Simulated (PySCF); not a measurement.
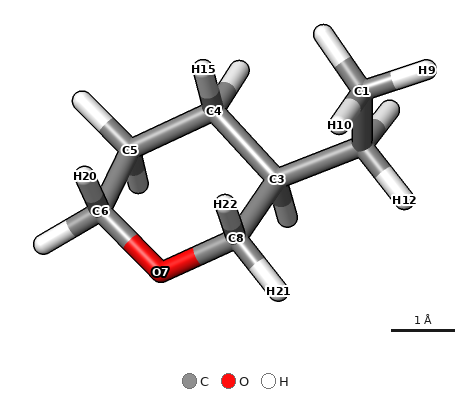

The input geometry (stick view, seen at a tilt; atoms are numbered from 1 in the order of the input). Bond lengths as drawn: C–C 1.52 to 1.53 Å, C–H 1.10 to 1.11 Å and C–O 1.40 Å.

Run report: C$_{7}$H$_{14}$O, NMR shielding calculation

- system: C$_{7}$H$_{14}$O
- method: GIAO PBE0/pcSseg-1 NMR shielding, non-relativistic, gas phase (PySCF 2.14.0)

The geometry comes from this level: PBE0-D3(BJ)/def2-SVP. Figures and captions count atoms from 1; the log counts them from 0 in places.

**Log**
```
coarse grid: 17368 points
cycle   1  E = -349.7955217646  dE =  8.636e-01  |g| = 6.003e-01  |ddm| = 3.975e+00
cycle   2  E = -349.7458558036  dE =  4.967e-02  |g| = 8.056e-01  |ddm| = 1.328e+00
cycle   3  E = -349.8728696532  dE = -1.270e-01  |g| = 8.749e-02  |ddm| = 8.469e-01
cycle   4  E = -349.8740280637  dE = -1.158e-03  |g| = 3.771e-02  |ddm| = 8.944e-02
cycle   5  E = -349.8743451637  dE = -3.171e-04  |g| = 7.028e-03  |ddm| = 3.806e-02
cycle   6  E = -349.8743549671  dE = -9.803e-06  |g| = 1.698e-03  |ddm| = 8.173e-03
final grid: 164872 points
cycle   7  E = -349.9357369125  dE = -4.715e-05  |g| = 1.315e-02  |ddm| = 3.482e-02
cycle   8  E = -349.9357020198  dE =  3.489e-05  |g| = 1.882e-02  |ddm| = 2.432e-02
cycle   9  E = -349.9357738359  dE = -7.182e-05  |g| = 1.415e-03  |ddm| = 1.478e-02
cycle  10  E = -349.9357742492  dE = -4.132e-07  |g| = 2.763e-04  |ddm| = 1.561e-03
cycle  11  E = -349.9357742637  dE = -1.455e-08  |g| = 6.337e-05  |ddm| = 3.179e-04
cycle  12  E = -349.9357742645  dE = -7.941e-10  |g| = 2.322e-05  |ddm| = 8.598e-05
```

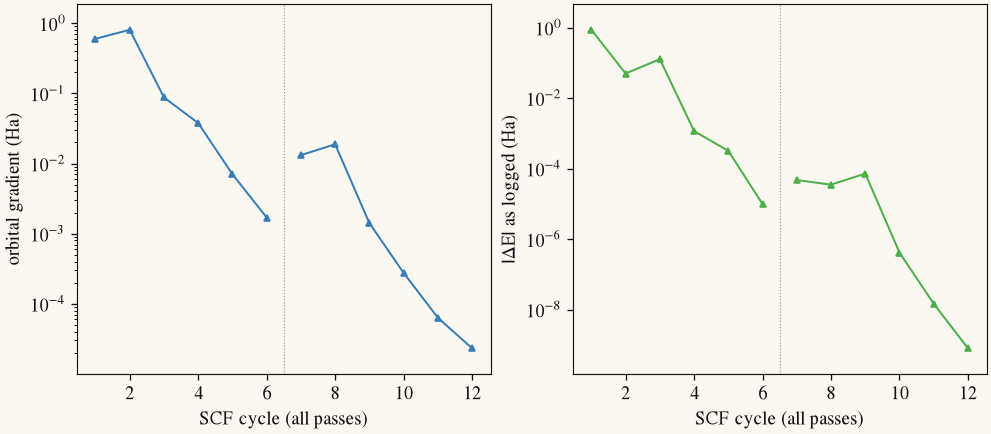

Convergence of the self-consistent field: orbital gradient and size of the energy change against the SCF cycle. The dotted line marks the change from a coarse to the final integration grid. The first 6 cycles use a coarse grid, the final grid takes over at cycle 7, and the field converges after 12 cycles in all.

```
converged SCF energy = -349.9357742645

GIAO shielding tensors (ppm)
atom      isotropic    diamagn.    paramagn.     s11        s22        s33       span
  0 C      175.277     246.842     -71.566    169.209    172.530    184.091     14.882
  1 C      156.823     245.708     -88.885    148.213    151.167    171.089     22.876
  2 C      147.642     249.937    -102.295    134.388    141.606    166.934     32.547
  3 C      155.373     248.067     -92.694    147.428    156.995    161.696     14.267
  4 C      155.410     247.769     -92.359    147.323    157.749    161.158     13.835
  5 C      115.470     244.099    -128.629     91.301    102.620    152.488     61.187
  6 O      290.254     395.375    -105.121    244.395    299.075    327.291     82.896
  7 C      111.789     246.307    -134.518     90.270     95.704    149.392     59.122
  8 H       30.472      27.164       3.308     25.777     27.514     38.125     12.349
  9 H       30.625      30.008       0.616     25.425     30.133     36.316     10.891
 10 H       30.382      30.179       0.203     25.319     30.301     35.524     10.205
 11 H       29.887      30.623      -0.736     24.880     28.860     35.919     11.039
 12 H       30.014      30.710      -0.696     25.013     28.978     36.051     11.038
 13 H       29.909      33.609      -3.701     25.724     29.457     34.545      8.821
 14 H       29.972      32.625      -2.653     25.540     30.440     33.938      8.398
 15 H       29.910      31.755      -1.845     24.809     28.804     36.118     11.309
 16 H       29.719      30.049      -0.330     25.934     27.582     35.641      9.707
 17 H       30.025      29.143       0.881     25.642     27.521     36.911     11.269
 18 H       27.492      27.514      -0.022     22.986     26.332     33.159     10.173
 19 H       28.235      29.276      -1.041     23.753     27.382     33.569      9.816
 20 H       27.637      30.709      -3.072     22.664     28.422     31.826      9.163
 21 H       28.148      31.788      -3.640     22.399     29.865     32.180      9.781
```

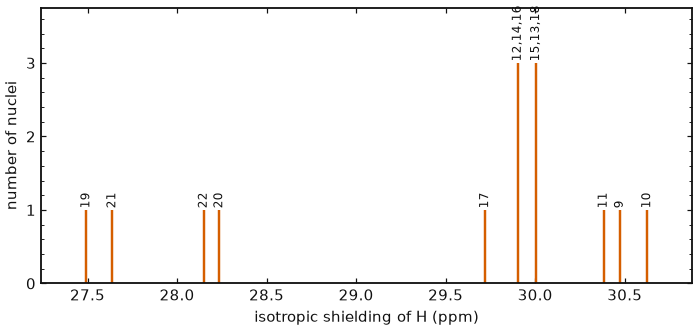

Isotropic shieldings of the hydrogen nuclei in this fixed geometry, labelled by atom number; shielding grows to the right, so chemical shift grows to the left. The least shielded is H19 (27.5 ppm), the most shielded H10 (30.6 ppm).

This output came from the following input.

**The input**
```
{"job": {"xc": "PBE0", "basis": "pcSseg-1", "kind": "nmr", "pop": false}, "charge": 0, "multiplicity": 1}
C     -2.521100     0.018250     0.570534
C     -1.706481    -0.598464    -0.559596
C     -0.198055    -0.345500    -0.524915
C      0.500059    -0.906848     0.714279
C      1.991846    -0.595025     0.670596
C      2.208566     0.890312     0.426508
O      1.554707     1.326993    -0.735600
C      0.166520     1.129923    -0.676972
H     -3.587549    -0.230287     0.460063
H     -2.444575     1.116696     0.587550
H     -2.202431    -0.350734     1.557817
H     -2.097724    -0.235852    -1.526610
H     -1.869008    -1.690438    -0.564885
H      0.237959    -0.854411    -1.404330
H      0.064758    -0.449200     1.620763
H      0.324394    -1.992565     0.795903
H      2.467300    -1.160138    -0.149027
H      2.490137    -0.898307     1.606138
H      3.275870     1.123238     0.295221
H      1.847616     1.467351     1.305924
H     -0.251876     1.539987    -1.609698
H     -0.261344     1.714404     0.165346
```

The first line tells a small driver script what to run in PySCF; the rest is the geometry in Å.

Command:
```bash
OMP_NUM_THREADS=1 python <driver script> task.json out
```

**Key numbers**

| quantity | value |
| --- | --- |
| outcome | converged |
| total energy | −349.935774 hartree |
| HOMO | −7.06 eV |
| LUMO | 1.43 eV |
| dipole moment | 1.46 D |
| isotropic shielding, C | 111.8 to 175.3 ppm |
| isotropic shielding, O | 290.3 ppm |
| isotropic shielding, H | 27.5 to 30.6 ppm |
| hardware | 1 CPU thread, shared host |
| wall time | 35 s |
| peak memory | 1.1 GiB |

Hardware: one thread of AMD EPYC 7B13. The machine was shared with other jobs.
